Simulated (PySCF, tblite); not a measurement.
# C4H10O: protonation, NMR shifts

Aim: compute the protonation, NMR shifts of C4H10O (`CC[C@H](C)O`).

Computed with tblite 0.8.0 and PySCF 2.14.0 and routines of our own; the level stands in each step. Atoms count from 0.

### Step 1. The starting structure

15 atoms, charge 0, multiplicity 1; geometry from: start built from the parent or by distance geometry.

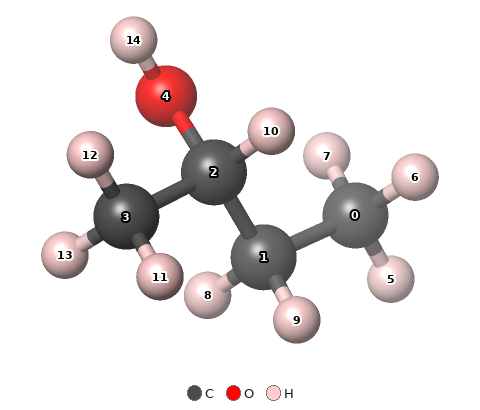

The starting geometry (carbon dark grey, oxygen red, hydrogen pink).

### Step 2. Geometry optimisation with GFN2-xTB

What the job is given:

```
{"job": {"kind": "relax", "xc": "GFN2-xTB", "basis": "xTB"}, "charge": 0, "multiplicity": 1}
C      2.026900    -0.023700     0.172900
C      0.632600    -0.640800    -0.070600
C     -0.480000     0.344300     0.149100
C     -1.856700    -0.305700    -0.035700
O     -0.382300     1.384300    -0.813500
H      2.786500    -0.770800     0.049000
H      2.088900     0.401700     1.177800
H      2.213400     0.795800    -0.533900
H      0.626200    -1.058800    -1.068800
H      0.512700    -1.493800     0.649500
H     -0.435500     0.805200     1.132600
H     -1.998000    -1.130500     0.715000
H     -2.672200     0.411000     0.133600
H     -1.961300    -0.738200    -1.031100
H     -1.110100     2.036100    -0.669700
```

Started as:

```bash
$ OMP_NUM_THREADS=1 python redox_run.py task.json out
```

The driver reads the jobs from task.json and runs them one after another.

Output:

```text
step      E/eV     max force
  0    -482.20993    1.676
  1    -482.30569    0.355
  2    -482.31325    0.190
  3    -482.31780    0.139
  4    -482.32115    0.152
  5    -482.32394    0.110
  6    -482.32539    0.097
  7    -482.32666    0.090
  8    -482.32778    0.082
  9    -482.32867    0.079
 10    -482.32936    0.084
 11    -482.33002    0.084
 12    -482.33068    0.068
 13    -482.33117    0.055
 14    -482.33144    0.037
 15    -482.33159    0.029
 16    -482.33170    0.022
 17    -482.33177    0.017
 18    -482.33183    0.019
 19    -482.33189    0.021
 20    -482.33196    0.023
 21    -482.33205    0.024
 22    -482.33215    0.025
 23    -482.33224    0.024
 24    -482.33234    0.029
 25    -482.33248    0.035
 26    -482.33263    0.033
 27    -482.33277    0.030
 28    -482.33288    0.029
 29    -482.33297    0.030
 30    -482.33307    0.027
 31    -482.33317    0.026
 32    -482.33326    0.021
 33    -482.33333    0.025
 34    -482.33340    0.028
 35    -482.33347    0.023
 36    -482.33353    0.017
 37    -482.33356    0.012
 38    -482.33359    0.014
 39    -482.33361    0.013
 40    -482.33364    0.012
 41    -482.33366    0.013
 42    -482.33368    0.015
 43    -482.33372    0.017
 44    -482.33376    0.022
 45    -482.33382    0.022
 46    -482.33387    0.017
 47    -482.33390    0.011
 48    -482.33393    0.015
 49    -482.33396    0.014
 50    -482.33398    0.009
```

Along the way: (not every step is listed)

```
step  energy from step 0 (eV)  largest force (eV/Å)
   0                   0.0000                1.6765
   1                  -0.0958                0.3553
   2                  -0.1033                0.1903
   3                  -0.1079                0.1390
   4                  -0.1112                0.1516
   5                  -0.1140                0.1096
   6                  -0.1155                0.0969
   7                  -0.1167                0.0897
   8                  -0.1179                0.0816
  11                  -0.1201                0.0837
  14                  -0.1215                0.0375
  17                  -0.1218                0.0171
  20                  -0.1220                0.0228
  23                  -0.1223                0.0238
  26                  -0.1227                0.0325
  29                  -0.1230                0.0298
  32                  -0.1233                0.0209
  35                  -0.1235                0.0227
  38                  -0.1237                0.0141
  41                  -0.1237                0.0127
  44                  -0.1238                0.0218
  45                  -0.1239                0.0218
  46                  -0.1239                0.0172
  47                  -0.1240                0.0114
  48                  -0.1240                0.0148
  49                  -0.1240                0.0142
  50                  -0.1241                0.0093
```

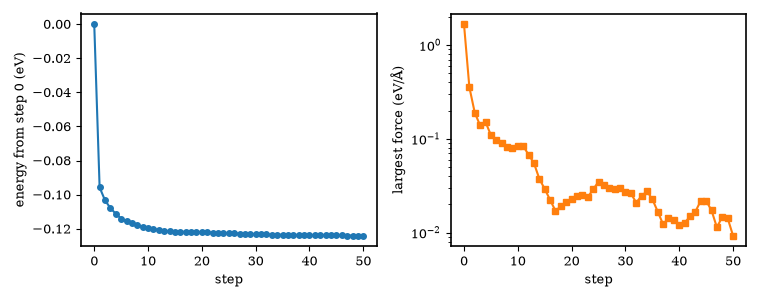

Energy and largest force along the relaxation.

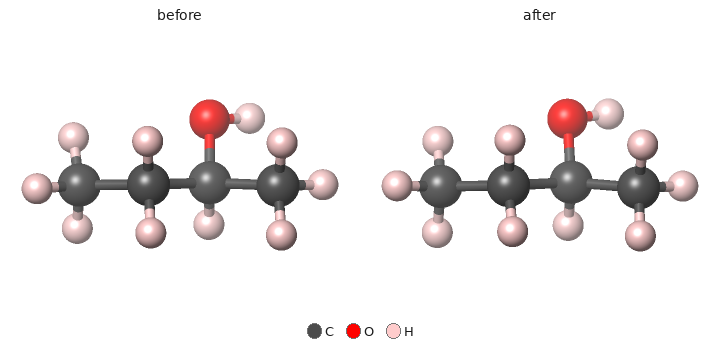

Before and after, at one scale.

Close pairs (by a distance rule), those that changed most:

```
  bond  before (Å)  after (Å)  change (Å)
C3–H11       1.124      1.086      -0.038
 C1–H9       1.123      1.091      -0.031
 C1–C2       1.502      1.530      +0.028
O4–H14       0.988      0.963      -0.025
 C0–C1       1.544      1.523      -0.021
C2–H10       1.087      1.104      +0.017
 C0–H5       1.073      1.087      +0.015
 C0–H7       1.098      1.086      -0.012
```

The next job starts from the end point, and lists it.

### Step 3. Vibrational analysis with GFN2-xTB

What the job is given:

```
{"job": {"kind": "ir", "xc": "GFN2-xTB", "basis": "xTB"}, "charge": 0, "multiplicity": 1}
C      2.006640    -0.017039     0.192231
C      0.642428    -0.645674    -0.061546
C     -0.494387     0.359559     0.133317
C     -1.859985    -0.315319    -0.002602
O     -0.332096     1.376812    -0.837438
H      2.797995    -0.735538    -0.007911
H      2.090921     0.312447     1.225923
H      2.139802     0.843649    -0.457311
H      0.596365    -1.011703    -1.088216
H      0.487116    -1.488231     0.614516
H     -0.412384     0.801706     1.141716
H     -1.965595    -1.109254     0.731444
H     -2.661555     0.405910     0.152147
H     -1.963400    -0.740802    -0.998340
H     -1.080693     1.979456    -0.781753
```

Output:

```text
mode    cm-1     km/mol
  1      94.8      2.00
  2     203.8      0.13
  3     215.9      1.53
  4     244.8     17.75
  5     289.5    134.65
  6     368.9      4.83
  7     436.7      7.72
  8     490.1      3.75
  9     807.3      1.40
 10     859.3      1.15
 11     954.6     18.26
 12     992.2      9.13
 13    1025.0     42.39
 14    1068.1      6.09
 15    1097.0     23.29
 16    1142.2     10.35
 17    1167.8     55.69
 18    1235.8     22.10
 19    1272.4     34.91
 20    1303.3     23.35
 21    1330.7     13.06
 22    1373.2     18.46
 23    1404.2      3.65
 24    1408.6      2.67
 25    1470.3      0.16
 26    1492.4      2.85
 27    1496.1      1.27
 28    1497.6      2.77
 29    1504.4      3.25
 30    2820.7     90.48
 31    2980.4     42.62
 32    2994.3     18.78
 33    3014.2     45.21
 34    3028.4     53.53
 35    3035.0     43.51
 36    3038.3     36.57
 37    3046.8     28.39
 38    3055.4     25.04
 39    3558.8      5.31
ZPE 351.816  H(298)-E 372.378  G(298)-E 273.847 kJ/mol  S 330.47 J/(mol K)
```

The strongest bands and the atoms that carry them (share of the mass-weighted mode):

```
cm⁻¹  km/mol                                atoms
 290   134.7                             H14 79 %
1025    42.4            H9 27 %, H5 13 %, H7 11 %
1168    55.7  C2 33 %, C1 12 %, H10 11 %, O4 11 %
2821    90.5                             H10 93 %
2980    42.6                              H9 85 %
3014    45.2                             H12 91 %
3028    53.5                              H6 86 %
3035    43.5                              H5 90 %
```

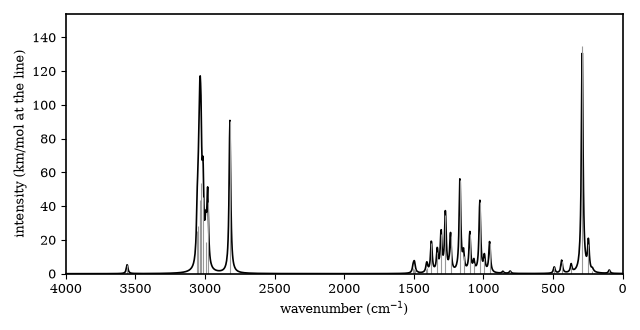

The infrared spectrum from these modes, unscaled. Lines are broadened to a width of 14 cm⁻¹ (Lorentzian).

### Step 4. Optimising the geometry at PBE0-D3(BJ)/def2-SVP

The job, as its differences from that of step 3:

```diff
@@ -1,2 +1,2 @@
-{"job": {"kind": "ir", "xc": "GFN2-xTB", "basis": "xTB"}, "charge": 0, "multiplicity": 1}
+{"job": {"xc": "PBE0", "basis": "def2-SVP", "d3": "d3bj", "grid": 1, "kind": "geom"}, "charge": 0, "multiplicity": 1}
 C      2.006640    -0.017039     0.192231
```

Output:

```text
step   0  E = -233.23066764  max force = 0.018761
step   1  E = -233.23214598  max force = 0.002741
step   2  E = -233.23218815  max force = 0.000256
step   3  E = -233.23219841  max force = 0.000284
optimisation converged
```

Wall time 20 s (1 thread of Arm Neoverse V2, shared host); peak memory 0.51 GiB.

Along the way:

```
step  energy from step 0 (eV)  largest force component (eV/Å)
   0                   0.0000                          0.9647
   1                  -0.0402                          0.1409
   2                  -0.0414                          0.0132
   3                  -0.0417                          0.0146
```

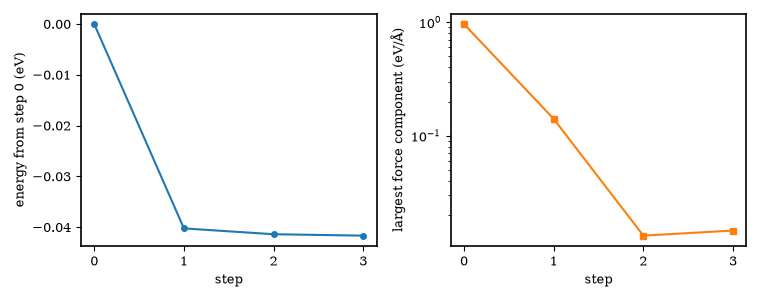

Energy and largest force along the relaxation.

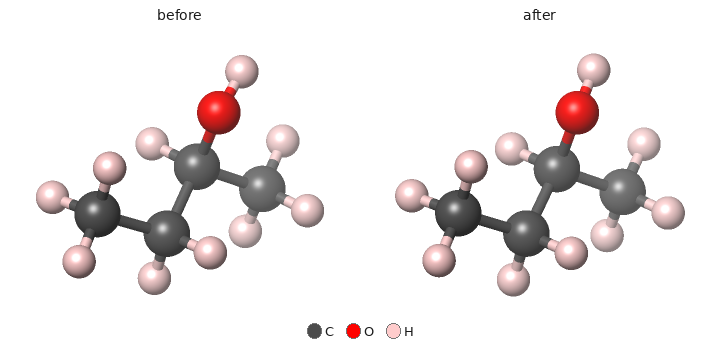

The geometry before (left) and after (right).

Close pairs (by a distance rule), those that changed most:

```
  bond  before (Å)  after (Å)  change (Å)
C3–H11       1.086      1.101      +0.014
 C0–H6       1.088      1.102      +0.014
C3–H13       1.088      1.101      +0.013
 C1–H8       1.091      1.104      +0.013
C3–H12       1.089      1.102      +0.013
 C0–H5       1.087      1.100      +0.013
 C0–H7       1.086      1.099      +0.013
 C1–H9       1.091      1.103      +0.011
```

The end geometry stands in the next job.

```
                         at the end point                value
  point group (found at 0.08 Å tolerance)                   C1
rotational constants (GHz, main isotopes)  8.196, 3.471, 2.697
                        dipole moment (D)                 1.50
```

### Step 5. Harmonic vibrations (C4H10O): PBE0-D3(BJ)/def2-SVP

What the job is given:

```
{"job": {"xc": "PBE0", "basis": "def2-SVP", "d3": "d3bj", "grid": 2, "kind": "hessian"}, "charge": 0, "multiplicity": 1}
C      2.010951     0.018184     0.148518
C      0.651458    -0.623175    -0.072447
C     -0.511093     0.331429     0.149534
C     -1.859488    -0.352022    -0.012287
O     -0.363793     1.387655    -0.775382
H      2.827270    -0.690426    -0.056925
H      2.124003     0.365548     1.188335
H      2.135016     0.889364    -0.510081
H      0.577396    -1.006182    -1.105135
H      0.520674    -1.490873     0.595287
H     -0.435011     0.722276     1.187618
H     -1.986579    -1.171352     0.711582
H     -2.684505     0.361712     0.145802
H     -1.956568    -0.763553    -1.028932
H     -1.059440     2.030907    -0.608822
```

Output:

```text
coarse grid: 11632 points
cycle   1  E = -233.1053141910  dE =  3.037e-01  |g| = 6.430e-01  |ddm| = 3.585e+00
cycle   2  E = -233.0461181856  dE =  5.920e-02  |g| = 8.590e-01  |ddm| = 1.557e+00
cycle   3  E = -233.1916610391  dE = -1.455e-01  |g| = 7.036e-02  |ddm| = 9.734e-01
cycle   4  E = -233.1925680004  dE = -9.070e-04  |g| = 2.848e-02  |ddm| = 8.498e-02
cycle   5  E = -233.1927649515  dE = -1.970e-04  |g| = 3.720e-03  |ddm| = 2.999e-02
cycle   6  E = -233.1927678274  dE = -2.876e-06  |g| = 1.106e-03  |ddm| = 4.730e-03
final grid: 109760 points
cycle   7  E = -233.2322036026  dE = -2.726e-05  |g| = 9.464e-03  |ddm| = 2.869e-02
cycle   8  E = -233.2321909723  dE =  1.263e-05  |g| = 1.228e-02  |ddm| = 1.972e-02
cycle   9  E = -233.2322250077  dE = -3.404e-05  |g| = 8.990e-04  |ddm| = 1.116e-02
cycle  10  E = -233.2322251758  dE = -1.681e-07  |g| = 1.490e-04  |ddm| = 9.945e-04
cycle  11  E = -233.2322251800  dE = -4.239e-09  |g| = 3.407e-05  |ddm| = 1.788e-04
cycle  12  E = -233.2322251803  dE = -2.476e-10  |g| = 1.406e-05  |ddm| = 5.114e-05
cycle  13  E = -233.2322251803  dE = -4.678e-11  |g| = 1.083e-06  |ddm| = 1.314e-05
converged SCF energy = -233.2322251803

mode    cm-1
  1     118.1
  2     229.9
  3     241.9
  4     259.8
  5     294.4
  6     379.7
  7     467.1
  8     500.4
  9     782.2
 10     832.4
 11     942.7
 12     976.1
 13    1016.1
 14    1079.0
 15    1099.3
 16    1158.9
 17    1194.1
 18    1252.1
 19    1311.8
 20    1323.5
 21    1370.9
 22    1390.8
 23    1403.9
 24    1429.0
 25    1449.0
 26    1462.1
 27    1466.4
 28    1473.3
 29    1486.0
 30    2971.1
 31    3047.9
 32    3055.9
 33    3057.7
 34    3111.2
 35    3140.1
 36    3144.8
 37    3158.4
 38    3169.8
 39    3891.3
ZPE 359.712  H(298)-E 379.796  G(298)-E 282.394 kJ/mol  S 326.69 J/(mol K)
```

Run time: 5.4 min. Hardware: 1 thread of Arm Neoverse V2, shared host; peak memory 1.7 GiB.

Zero-point energy 359.71 kJ/mol (xTB gave 351.82).

### Step 6. Single point (C₄H₁₀O): wB97X-D3(BJ)/def2-TZVP

Geometry: PBE0-D3(BJ)/def2-SVP.

The job, as its differences from that of step 5:

```diff
@@ -1,2 +1,2 @@
-{"job": {"xc": "PBE0", "basis": "def2-SVP", "d3": "d3bj", "grid": 2, "kind": "hessian"}, "charge": 0, "multiplicity": 1}
+{"job": {"kind": "sp", "xc": "wB97X", "basis": "def2-TZVP", "d3": "d3bj", "grid": 2}, "charge": 0, "multiplicity": 1}
 C      2.010951     0.018184     0.148518
```

Output:

```text
coarse grid: 11632 points
cycle   1  E = -233.8107512105  dE =  5.343e-01  |g| = 6.075e-01  |ddm| = 2.497e+00
cycle   2  E = -233.8168098713  dE = -6.059e-03  |g| = 6.339e-01  |ddm| = 9.024e-01
cycle   3  E = -233.8819534166  dE = -6.514e-02  |g| = 4.385e-02  |ddm| = 4.473e-01
cycle   4  E = -233.8823543970  dE = -4.010e-04  |g| = 1.643e-02  |ddm| = 4.415e-02
cycle   5  E = -233.8824184333  dE = -6.404e-05  |g| = 4.056e-03  |ddm| = 1.748e-02
cycle   6  E = -233.8824225620  dE = -4.129e-06  |g| = 5.565e-04  |ddm| = 4.692e-03
final grid: 109760 points
cycle   7  E = -233.8716339856  dE = -5.687e-05  |g| = 4.314e-03  |ddm| = 3.689e-02
cycle   8  E = -233.8716350343  dE = -1.049e-06  |g| = 3.873e-03  |ddm| = 5.369e-03
cycle   9  E = -233.8716375923  dE = -2.558e-06  |g| = 4.694e-04  |ddm| = 2.211e-03
cycle  10  E = -233.8716376300  dE = -3.768e-08  |g| = 2.189e-04  |ddm| = 6.169e-04
cycle  11  E = -233.8716376411  dE = -1.109e-08  |g| = 2.504e-05  |ddm| = 2.262e-04
cycle  12  E = -233.8716376415  dE = -3.658e-10  |g| = 9.882e-06  |ddm| = 8.038e-05
converged SCF energy = -233.8716376415
```

Run time: 14 s. Hardware: 1 thread of Arm Neoverse V2, shared host; peak memory 0.77 GiB.

### Step 7. Optimising the geometry with GFN2-xTB

This step treats C4H11O+, `CC[C@H](C)[OH2+]`.

What the job is given:

```
{"job": {"kind": "relax", "xc": "GFN2-xTB", "basis": "xTB"}, "charge": 1, "multiplicity": 1}
C      2.027200     0.012100     0.143200
C      0.640700    -0.614500    -0.095500
C     -0.493600     0.323800     0.152700
C     -1.862000    -0.337400    -0.032900
O     -0.367000     1.383800    -0.764000
H      2.816300    -0.692200    -0.065700
H      2.124400     0.371400     1.177300
H      2.146500     0.898400    -0.505100
H      0.586400    -1.013000    -1.106400
H      0.511300    -1.493600     0.600600
H     -0.441900     0.718300     1.180700
H     -1.995000    -1.178100     0.711500
H     -2.695700     0.364100     0.162400
H     -1.949100    -0.765500    -1.037800
H     -1.066900     2.047800    -0.608300
H      0.161100     1.533000    -1.577300
```

Output:

```text
step      E/eV     max force
  0    -483.15189    3.109
  1    -483.36811    1.243
  2    -483.42626    0.768
  3    -483.47021    0.652
  4    -483.50671    0.772
  5    -483.55270    0.985
  6    -483.59047    0.828
  7    -483.63111    0.344
  8    -483.64049    0.287
  9    -483.65624    0.332
 10    -483.66557    0.216
 11    -483.67218    0.211
 12    -483.67867    0.233
 13    -483.68535    0.249
 14    -483.68968    0.142
 15    -483.69226    0.146
 16    -483.69451    0.149
 17    -483.69696    0.208
 18    -483.69908    0.173
 19    -483.70053    0.093
 20    -483.70149    0.069
 21    -483.70224    0.075
 22    -483.70276    0.067
 23    -483.70307    0.041
 24    -483.70326    0.041
 25    -483.70341    0.037
 26    -483.70351    0.029
 27    -483.70360    0.027
 28    -483.70369    0.025
 29    -483.70381    0.030
 30    -483.70394    0.034
 31    -483.70408    0.030
 32    -483.70422    0.029
 33    -483.70437    0.029
 34    -483.70454    0.034
 35    -483.70468    0.025
 36    -483.70478    0.022
 37    -483.70486    0.024
 38    -483.70495    0.026
 39    -483.70506    0.030
 40    -483.70519    0.035
 41    -483.70531    0.031
 42    -483.70543    0.026
 43    -483.70556    0.026
 44    -483.70569    0.031
 45    -483.70580    0.025
 46    -483.70591    0.023
 47    -483.70601    0.027
 48    -483.70611    0.023
 49    -483.70619    0.022
 50    -483.70624    0.017
 51    -483.70628    0.014
 52    -483.70632    0.015
 53    -483.70636    0.022
 54    -483.70640    0.021
 55    -483.70643    0.013
 56    -483.70645    0.013
 57    -483.70647    0.011
 58    -483.70649    0.013
 59    -483.70651    0.010
 60    -483.70652    0.011
 61    -483.70654    0.010
```

Along the way: (not every step is listed)

```
step  energy from step 0 (eV)  largest force (eV/Å)
   0                   0.0000                3.1087
   1                  -0.2162                1.2434
   2                  -0.2744                0.7681
   3                  -0.3183                0.6516
   4                  -0.3548                0.7725
   5                  -0.4008                0.9847
   6                  -0.4386                0.8284
   7                  -0.4792                0.3440
   8                  -0.4886                0.2872
  12                  -0.5268                0.2326
  16                  -0.5426                0.1487
  20                  -0.5496                0.0695
  24                  -0.5514                0.0413
  28                  -0.5518                0.0254
  32                  -0.5523                0.0287
  36                  -0.5529                0.0219
  40                  -0.5533                0.0350
  44                  -0.5538                0.0312
  48                  -0.5542                0.0233
  52                  -0.5544                0.0152
  56                  -0.5546                0.0127
  57                  -0.5546                0.0106
  58                  -0.5546                0.0127
  59                  -0.5546                0.0100
  60                  -0.5546                0.0110
  61                  -0.5547                0.0100
```

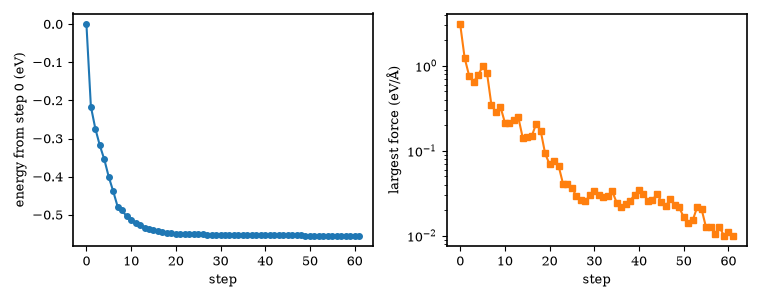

Energy and largest force along the relaxation.

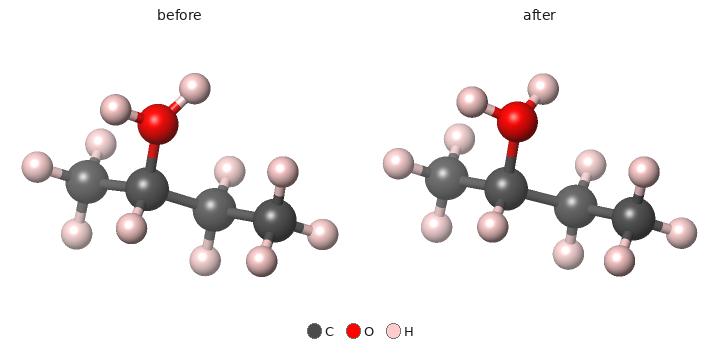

Before and after, at one scale.

Close pairs (by a distance rule), those that changed most:

```
  bond  before (Å)  after (Å)  change (Å)
 C2–O4       1.407      1.513      +0.106
C3–H11       1.131      1.086      -0.044
 C1–H9       1.129      1.090      -0.039
 C1–C2       1.493      1.517      +0.024
 C2–C3       1.531      1.510      -0.021
C3–H12       1.107      1.088      -0.019
 C0–H7       1.105      1.087      -0.017
 C0–C1       1.540      1.526      -0.015
```

The final coordinates are the input of the step that follows.

### Step 8. Harmonic vibrations with GFN2-xTB

What the job is given:

```
{"job": {"kind": "ir", "xc": "GFN2-xTB", "basis": "xTB"}, "charge": 1, "multiplicity": 1}
C      2.030833     0.025494     0.174553
C      0.677753    -0.619146    -0.109817
C     -0.483968     0.305415     0.201281
C     -1.847106    -0.301512    -0.030108
O     -0.321130     1.513117    -0.695427
H      2.824197    -0.687870    -0.025029
H      2.101525     0.321738     1.217317
H      2.204880     0.901509    -0.445475
H      0.621504    -0.945125    -1.151687
H      0.566851    -1.508761     0.510350
H     -0.390572     0.722103     1.207464
H     -1.988017    -1.135516     0.651724
H     -2.644654     0.411607     0.169198
H     -1.948318    -0.686240    -1.043152
H     -1.144904     2.044898    -0.692778
H     -0.116267     1.196807    -1.602888
```

Output:

```text
mode    cm-1     km/mol
  1     101.7      2.12
  2     178.1     93.33
  3     209.5      0.91
  4     213.0      0.24
  5     242.3      5.39
  6     350.2      9.35
  7     417.1      1.16
  8     467.6      8.00
  9     710.0     56.98
 10     813.9     16.26
 11     862.4     15.38
 12     886.0    323.88
 13     912.8     33.25
 14     981.8     13.42
 15    1004.6     26.07
 16    1065.4     13.16
 17    1106.9      7.44
 18    1139.5     40.44
 19    1180.1      3.83
 20    1227.9     13.37
 21    1245.7     14.62
 22    1264.2      1.33
 23    1337.5     16.61
 24    1369.9    162.72
 25    1417.4     22.12
 26    1428.3     11.31
 27    1459.1     12.09
 28    1465.7      4.93
 29    1477.6     28.24
 30    1487.8      6.94
 31    1495.6     14.72
 32    2973.6     14.12
 33    2992.8      3.22
 34    3019.1      0.62
 35    3040.6      7.04
 36    3046.1      8.89
 37    3048.5     24.14
 38    3063.6     13.43
 39    3076.3      0.78
 40    3078.4      3.72
 41    3236.9    116.81
 42    3270.5    118.37
ZPE 379.013  H(298)-E 400.578  G(298)-E 300.003 kJ/mol  S 337.33 J/(mol K)
```

The strongest bands and the atoms that carry them (share of the mass-weighted mode):

```
cm⁻¹  km/mol                                 atoms
 178    93.3                    H15 47 %, H14 46 %
 710    57.0                      C2 38 %, O4 35 %
 886   323.9           H14 49 %, O4 18 %, H15 17 %
 913    33.2          H15 25 %, H14 12 %, H12 12 %
1140    40.4  C2 30 %, C3 20 %, H13 17 %, H10 13 %
1370   162.7                    H14 41 %, H15 41 %
3237   116.8                              H15 94 %
3270   118.4                              H14 94 %
```

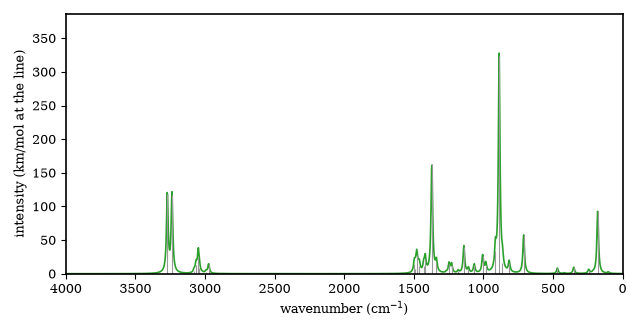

The infrared spectrum from these modes, unscaled. Lines are broadened to a width of 14 cm⁻¹ (Lorentzian).

(Part 1 of 3 ends here.)
